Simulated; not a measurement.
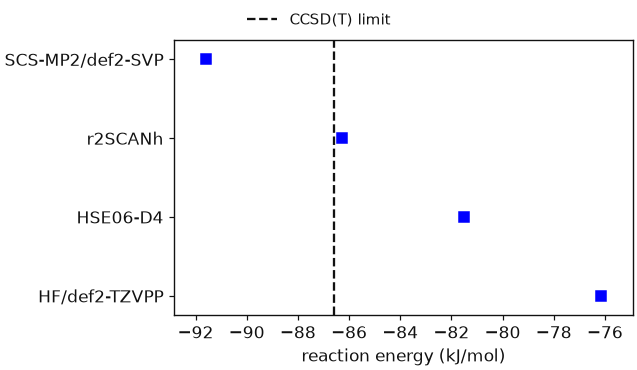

Electronic reaction energy of C₂H₆OSn (C[CH2][Sn][OH]) [singlet] + C₂H₇N (CNC) → C₂H₇NOSn (C[N](C)[Sn][OH]) [singlet] + C₂H₆ (CC) (SMILES in brackets) at several levels (functionals in def2-TZVPP unless a basis is named), isolated molecules at PBE0-D4 triple-zeta geometries, minima by their frequencies, no zero-point or thermal terms. The line is frozen-core CCSD(T) at the basis limit (MP2 extrapolated from triple and quadruple zeta, plus CCSD(T) less MP2 in a smaller set). No dispersion term is added to r2SCANh. The distance of SCS-MP2/def2-SVP to the limit includes basis error. Core potentials past Kr.

**Which level comes closest to the line (CCSD(T) limit), and which misses most?**

Closest r2SCANh (−86.3 kJ/mol), against −86.6 kJ/mol; farthest HF/def2-TZVPP (−76.1 kJ/mol).

**What range do the values span, the line included?**

From −91.6 kJ/mol (SCS-MP2/def2-SVP) to −76.1 kJ/mol (HF/def2-TZVPP).

Caveats: outer-core shells are correlated without core-valence functions, which makes the correlated values less sure; spin-orbit coupling is left out, and with Sn it can shift these values; one conformer of each flexible molecule.
